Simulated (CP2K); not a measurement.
# C2H4FO (SMILES [CH2]OCF): a chain of runs

Wanted: a structure relaxation (MNDOD), then the harmonic vibrations of C2H4FO. 

The results are computed with CP2K 2026.2.

2 further runs of the same task are left out: 2 set aside as unsound or not needed.

**1. The molecule**

The species is C2H4FO (8 atoms), meant as a doublet with charge 0. SMILES: `[CH2]OCF`. Geometry: relaxed at GFN2-xTB. This is one conformer, not always the lowest. The run starts from this shape.

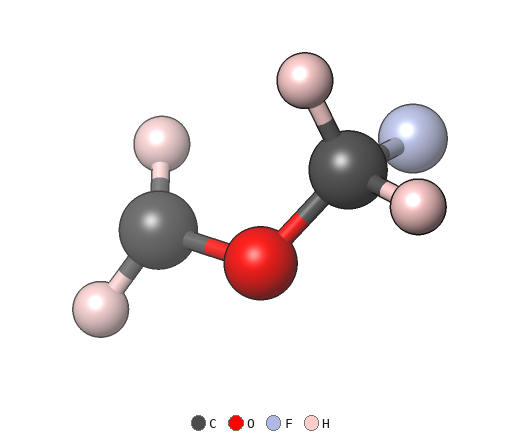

The structure, seen from a chosen angle (carbon dark grey, oxygen red, fluorine light blue, hydrogen pink).

**2. A geometry optimisation at MNDOD (run 1)**

The input, job.inp:

```
&global
 project_name job
 run_type GEO_OPT
 print_level LOW
&end

&force_eval
 method Quickstep
 &dft
  charge 0
  multiplicity 2
  lsd T
  &qs
   method MNDOD
   eps_default 1.0E-10
   &se
    &coulomb
     cutoff [angstrom] 50
     rc_range [angstrom] 0
    &end
    &exchange
     cutoff [angstrom] 50
     rc_range [angstrom] 0
    &end
   &end
  &end
  # isolated system
  &poisson
   periodic NONE
   poisson_solver ANALYTIC
  &end
  # self-consistent field
  &scf
   scf_guess ATOMIC
   eps_scf 1.0E-07
   max_scf 150
   added_mos 8
   &diagonalization
    algorithm STANDARD
   &end
   &mixing
    method DIRECT_P_MIXING
    alpha 0.4
   &end
  &end
  &print
   &moments
    periodic F
    reference COM
    max_moment 1
   &end
   &mulliken OFF
   &end
   &hirshfeld OFF
   &end
  &end
 &end
 &subsys
  &cell
   abc [angstrom] 12 13.9 11.8
   periodic NONE
  &end
  &coord
   UNIT bohr
   C     -0.3631676     2.4876355    -0.2527131
   O     -1.4004004     0.2457778     0.5276682
   C      0.1687525    -1.8092994     0.5220557
   F      0.7838584    -2.5095752    -1.9058266
   H      1.4026681     2.4737082    -1.2517168
   H     -1.7254144     3.9631336    -0.4951460
   H     -0.8488083    -3.3994094     1.3724325
   H      1.9825117    -1.4519711     1.4832271
  &end
  &topology
   &center_coordinates
   &end
  &end
 &end
&end

# ionic moves
&motion
 &geo_opt
  optimizer BFGS
  max_iter 100
  max_force 1.0E-04
  rms_force 6.7E-05
 &end
 # extra output
 &print
  &trajectory
   &each
    geo_opt 1
   &end
  &end
  &forces ON
   &each
    geo_opt 1
   &end
  &end
  &restart OFF
  &end
  &restart_history OFF
  &end
 &end
&end
```

Command:

```bash
$ OMP_NUM_THREADS=1 cp2k.psmp -i job.inp -o job.out
```

Log:

```text
CP2K| version string:                                       CP2K version 2026.2
 CP2K| Input file name                                                   job.inp

 GLOBAL| Basis set file name                                           BASIS_SET
 GLOBAL| Potential file name                                           POTENTIAL
 GLOBAL| Coordinate file name                                      __STD_INPUT__
 GLOBAL| Method name                                                        CP2K
 GLOBAL| Project name                                                        job
 GLOBAL| Run type                                                        GEO_OPT
 GLOBAL| FFT library                                                       FFTW3
 GLOBAL| Diagonalization library                                       ScaLAPACK
 GLOBAL| Global print level                                                  LOW
 GLOBAL| Total number of message passing processes                             1
 GLOBAL| Number of threads for this process                                    1
 GLOBAL| CPU model name                                                  UNKNOWN

 GENERATE|  Preliminary Number of Bonds generated:                             0
 GENERATE|  Achieved consistency in connectivity generation.

                                   2008 - 2015

 SEMIEMPIRICAL|                             Coulomb Integral cutoff/taper values
 SEMIEMPIRICAL| Cutoff [a.u.]                                             94.486
 SEMIEMPIRICAL| Taper  [a.u.]                                             94.486
 SEMIEMPIRICAL| Range  [a.u.]                                              0.000

 SEMIEMPIRICAL|                            Exchange Integral cutoff/taper values
 SEMIEMPIRICAL| Cutoff [a.u.]                                             94.486
 SEMIEMPIRICAL| Taper  [a.u.]                                             94.486
 SEMIEMPIRICAL| Range  [a.u.]                                              0.000

 *** WARNING in qs_environment.F:2210 :: More added MOs requested than     ***
 *** available. The full set of unoccupied MOs will be used. Use           ***
 *** 'ADDED_MOS -1' to always use all available MOs and to get rid of this ***
 *** warning.                                                              ***

 TOTAL NUMBERS AND MAXIMUM NUMBERS

  Total number of            - Atomic kinds:                                   4
                             - Atoms:                                          8
                             - Shell sets:                                    12
                             - Shells:                                        12
                             - Primitive Cartesian functions:                 72
                             - Cartesian basis functions:                     20
                             - Spherical basis functions:                     20

  Maximum angular momentum of the orbital basis functions:                     1

 SCF PARAMETERS         Density guess:                                    ATOMIC
                        --------------------------------------------------------
                        max_scf:                                             150
                        max_scf_history:                                       0
                        max_diis:                                              4
                        --------------------------------------------------------
                        eps_scf:                                        1.00E-07
                        eps_scf_history:                                0.00E+00
                        eps_diis:                                       1.00E-01
                        eps_eigval:                                     1.00E-05
                        --------------------------------------------------------
                        level_shift [a.u.]:                             0.000000
                        added MOs                                         7    8
                        --------------------------------------------------------
                        Mixing method:                           DIRECT_P_MIXING
                        --------------------------------------------------------
                        No outer SCF

 BFGS| Use rational function optimization for step estimation:                NO
 BFGS| Use model Hessian for initial guess:                                  YES
 BFGS| Restart Hessian:                                                       NO
 BFGS| Trust radius:                                                       0.472

 *******************************************************************************
 ***                     STARTING GEOMETRY OPTIMIZATION                      ***
 ***                                   BFGS                                  ***
 *******************************************************************************

 Extrapolation method: initial_guess

 Spin 1

 Number of electrons:                                                         13
 Number of occupied orbitals:                                                 13
 Number of molecular orbitals:                                                20

 Spin 2

 Number of electrons:                                                         12
 Number of occupied orbitals:                                                 12
 Number of molecular orbitals:                                                20

 Number of orbital functions:                                                 20
 Number of independent orbital functions:                                     20

[... 41 lines left out ...]
 SE_DIPOLE| Derivative [a.u.]       0.00000000       0.00000000       0.00000000
[... 71 lines left out ...]
 SE_DIPOLE| Derivative [a.u.]       0.00000000       0.00000000       0.00000000
[... 29 lines left out ...]
 OPT| RMS gradient is converged                                               NO
[... 69 lines left out ...]
 OPT| Total energy [hartree]                                      -40.9298479925
[... 49 lines left out ...]
  Step     Update method      Time    Convergence         Total energy    Change
[... 50 lines left out ...]
 OPT| Convergence limit for maximum step size                       0.0030000000
[... 58 lines left out ...]
  *** SCF run converged in    16 steps ***
[... 32 lines left out ...]
 OPT| Maximum step size is converged                                          NO
[... 61 lines left out ...]
  Total energy [eV]:                                        -1113.79046596684134
[... 28 lines left out ...]
 OPT| Convergence limit for RMS step size                           0.0015000000
[... 64 lines left out ...]
  Heat of formation [kcal/mol]:                               -77.33024466833427
[... 26 lines left out ...]
 OPT| RMS step size is converged                                              NO
[... 65 lines left out ...]
 SE_DIPOLE| Dipole type                                             non-periodic
[... 27 lines left out ...]
 OPT| Convergence limit for maximum gradient                        0.0001000000
[... 65 lines left out ...]
 SE_DIPOLE| Moment [a.u.]          -0.36393913      -0.14546213      -0.53019553
[... 27 lines left out ...]
 OPT| Maximum gradient is converged                                           NO
[... 65 lines left out ...]
 SE_DIPOLE| Moment [Debye]         -0.94134656      -0.41107999      -1.38534945
[... 29 lines left out ...]
 OPT| Convergence limit for RMS gradient                            0.0000670000
[... 62 lines left out ...]
 SE_DIPOLE| Derivative [a.u.]       0.00000000       0.00000000       0.00000000
[... 29 lines left out ...]
 OPT| RMS gradient is converged                                               NO
[... 67 lines left out ...]
 OPT| Total energy [hartree]                                      -40.9312497006
[... 49 lines left out ...]
  Step     Update method      Time    Convergence         Total energy    Change
[... 49 lines left out ...]
 OPT| Convergence limit for maximum step size                       0.0030000000
[... 56 lines left out ...]
  *** SCF run converged in    14 steps ***
[... 32 lines left out ...]
 OPT| Maximum step size is converged                                         YES
[... 63 lines left out ...]
  Total energy [eV]:                                        -1113.79609037943851
[... 28 lines left out ...]
 OPT| Convergence limit for RMS step size                           0.0015000000
[... 60 lines left out ...]
  Heat of formation [kcal/mol]:                               -77.41964823562373
[... 26 lines left out ...]
 OPT| RMS step size is converged                                             YES
[... 60 lines left out ...]
 SE_DIPOLE| Dipole type                                             non-periodic
[... 27 lines left out ...]
 OPT| Convergence limit for maximum gradient                        0.0001000000
[... 62 lines left out ...]
 SE_DIPOLE| Moment [a.u.]          -0.39133281      -0.17723121      -0.56956294
[... 27 lines left out ...]
 OPT| Maximum gradient is converged                                           NO
[... 64 lines left out ...]
 SE_DIPOLE| Moment [Debye]         -1.01601392      -0.45211284      -1.44215537
[... 29 lines left out ...]
 OPT| Convergence limit for RMS gradient                            0.0000670000
[... 61 lines left out ...]
 SE_DIPOLE| Derivative [a.u.]       0.00000000       0.00000000       0.00000000
[... 29 lines left out ...]
 OPT| RMS gradient is converged                                               NO
[... 66 lines left out ...]
 OPT| Total energy [hartree]                                      -40.9312793022
[... 49 lines left out ...]
  Step     Update method      Time    Convergence         Total energy    Change
[... 48 lines left out ...]
 OPT| Convergence limit for maximum step size                       0.0030000000
[... 52 lines left out ...]
  *** SCF run converged in    10 steps ***
[... 6 lines left out ...]
  Total energy [eV]:                                        -1113.79675704767305

  Atomic reference energy [eV]:                              1110.43888123691295
  Heat of formation [kcal/mol]:                               -77.43446188272625

 SE_DIPOLE| Dipole type                                             non-periodic
 SE_DIPOLE| Moment [a.u.]          -0.40905846      -0.17824231      -0.56561254
 SE_DIPOLE| Moment [Debye]         -1.03972280      -0.45304671      -1.43764355
 SE_DIPOLE| Derivative [a.u.]       0.00000000       0.00000000       0.00000000

 ENERGY| Total FORCE_EVAL ( QS ) energy [hartree]            -40.931279457120212

 OPT| **************************************************************************
 OPT| Step number                                                             22
 OPT| Optimization method                                                   BFGS
 OPT| Total energy [hartree]                                      -40.9312794571
 OPT| Effective energy change [hartree]                            -0.0000000284
 OPT| Predicted energy change [hartree]                            -0.0000000283
 OPT| Scaling factor                                                0.0000000000
 OPT| Step size                                                     0.0017060563
 OPT| Trust radius                                                  0.4724315332
 OPT| Decrease in energy                                                     YES
 OPT| Used time [s]                                                        0.041
 OPT|
 OPT| Maximum step size                                             0.0017060563
 OPT| Convergence limit for maximum step size                       0.0030000000
 OPT| Maximum step size is converged                                         YES
 OPT|
 OPT| RMS step size                                                 0.0006246972
 OPT| Convergence limit for RMS step size                           0.0015000000
 OPT| RMS step size is converged                                             YES
 OPT|
 OPT| Maximum gradient                                              0.0000405451
 OPT| Convergence limit for maximum gradient                        0.0001000000
 OPT| Maximum gradient is converged                                          YES
 OPT|
 OPT| RMS gradient                                                  0.0000146912
 OPT| Convergence limit for RMS gradient                            0.0000670000
 OPT| RMS gradient is converged                                              YES
 OPT| **************************************************************************
 OPT| Estimated peak process memory after this step [MiB]                    139

 *******************************************************************************
 ***                    GEOMETRY OPTIMIZATION COMPLETED                      ***
 *******************************************************************************

 write_final_structure: Optimization converged, writing XYZ file gladly:
  job-FINAL-1_22.xyz

 write_final_structure: Optimization converged, writing CIF file gladly:
  job-FINAL-1_22.cif

 write_final_structure: Done!

                    Reevaluating energy at the minimum

 Extrapolation method: ASPC

 Spin 1

 Number of electrons:                                                         13
 Number of occupied orbitals:                                                 13
 Number of molecular orbitals:                                                20

 Spin 2

 Number of electrons:                                                         12
 Number of occupied orbitals:                                                 12
 Number of molecular orbitals:                                                20

 Number of orbital functions:                                                 20
 Number of independent orbital functions:                                     20

 SCF WAVEFUNCTION OPTIMIZATION

  Step     Update method      Time    Convergence         Total energy    Change
  ------------------------------------------------------------------------------
     1 P_Mix/Diag. 0.40E+00    0.0     0.00000012       -40.9312794571 -4.09E+01
     2 P_Mix/Diag. 0.40E+00    0.0     0.00000010       -40.9312794571 -1.42E-14
     3 DIIS/Diag.  0.14E-07    0.0     0.00000008       -40.9312794571 -1.42E-14

  *** SCF run converged in     3 steps ***

  Core-core repulsion energy [eV]:                           1689.18468551117826
  Core Hamiltonian energy [eV]:                             -1824.69505212358877
  Two-electron integral energy [eV]:                        -1956.57278087053010
  Electronic energy [eV]:                                   -2802.98144255885381

  Total energy [eV]:                                        -1113.79675704767556

  Atomic reference energy [eV]:                              1110.43888123691295
  Heat of formation [kcal/mol]:                               -77.43446188278867

 SE_DIPOLE| Dipole type                                             non-periodic
 SE_DIPOLE| Moment [a.u.]          -0.40905851      -0.17824233      -0.56561264
 SE_DIPOLE| Moment [Debye]         -1.03972291      -0.45304676      -1.43764378
 SE_DIPOLE| Derivative [a.u.]       0.00000000       0.00000000       0.00000000

 ENERGY| Total FORCE_EVAL ( QS ) energy [hartree]            -40.931279457120226

 MEMORY| Estimated peak process memory [MiB]                                 139

 -------------------------------------------------------------------------------
 -                                                                             -
 -                                T I M I N G                                  -
 -                                                                             -
 -------------------------------------------------------------------------------
 SUBROUTINE                       CALLS  ASD         SELF TIME        TOTAL TIME
                                MAXIMUM       AVERAGE  MAXIMUM  AVERAGE  MAXIMUM
 CP2K                                 1  1.0    0.003    0.003    1.323    1.323
 cp_geo_opt                           1  2.0    0.000    0.000    1.314    1.314
 geoopt_bfgs                          1  3.0    0.005    0.005    1.314    1.314
 cp_eval_at                          24  4.0    0.004    0.004    1.297    1.297
 qs_forces                           23  5.0    0.002    0.002    1.279    1.279
 qs_energies                         24  6.0    0.001    0.001    1.234    1.234
 scf_env_do_scf                      24  7.0    0.001    0.001    1.146    1.146
 scf_env_do_scf_inner_loop          361  8.0    0.025    0.025    1.145    1.145
 qs_scf_new_mos                     361  9.0    0.005    0.005    0.829    0.829
 calculate_dm_sparse                768 10.0    0.004    0.004    0.586    0.586
 cp_dbcsr_plus_fm_fm_t              768 11.0    0.009    0.009    0.579    0.579
 dbcsr_multiply_generic             768 12.0    0.027    0.027    0.435    0.435
 rebuild_ks_matrix                  384  9.8    0.001    0.001    0.264    0.264
 build_se_fock_matrix               384 10.8    0.005    0.005    0.263    0.263
 qs_ks_update_qs_env                361  9.0    0.002    0.002    0.246    0.246
 -------------------------------------------------------------------------------

 -------------------------------------------------------------------------------
```

It took 1.7 s on 1 thread of Arm Neoverse N1, shared host; peak memory 0.14 GiB.

Step by step:

```
step  energy from the first frame kept (eV)  largest force (eV/Å)
   1                                 0.0000                1.2353
   2                                -0.0481                0.7993
   3                                -0.0677                0.2740
   4                                -0.0749                0.1597
   5                                -0.0808                0.1238
   6                                -0.0825                0.0471
   7                                -0.0829                0.0363
   8                                -0.0843                0.1005
   9                                -0.0853                0.1044
  10                                -0.0860                0.0769
  11                                -0.0863                0.0514
  12                                -0.0863                0.0344
  13                                -0.0864                0.0136
  14                                -0.0864                0.0145
  15                                -0.0864                0.0236
  16                                -0.0865                0.0380
  17                                -0.0866                0.0567
  18                                -0.0868                0.0685
  19                                -0.0870                0.0464
  20                                -0.0871                0.0063
  21                                -0.0871                0.0046
  22                                -0.0871                0.0025
  23                                -0.0871                0.0025
```

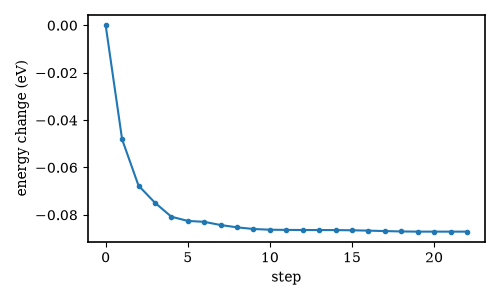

Energy along the run.

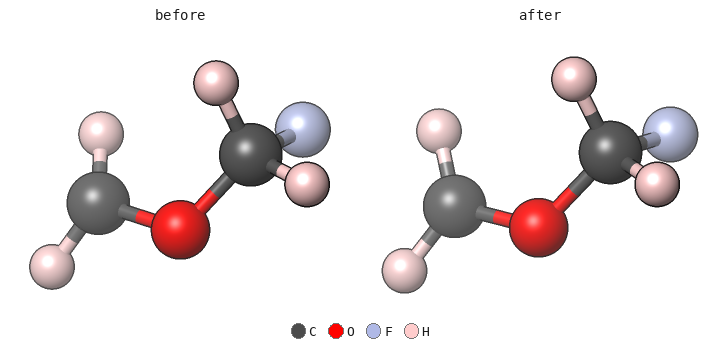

Before and after, at one scale.

After the run. Bond lengths: C1–O2 1.346 Å, O2–C3 1.406 Å, C3–F4 1.351 Å, C1–H5 1.085 Å, C1–H6 1.086 Å, C3–H7 1.127 Å, C3–H8 1.128 Å. Angles: C1–O2–C3 122.2°, O2–C3–F4 108.4°, O2–C1–H5 123.0°, O2–C1–H6 115.2°, O2–C3–H7 106.8°, O2–C3–H8 112.9°, F4–C3–H7 110.5°, F4–C3–H8 110.1°, H5–C1–H6 121.7°, H7–C3–H8 108.2°.

[end of part 1 of 2]
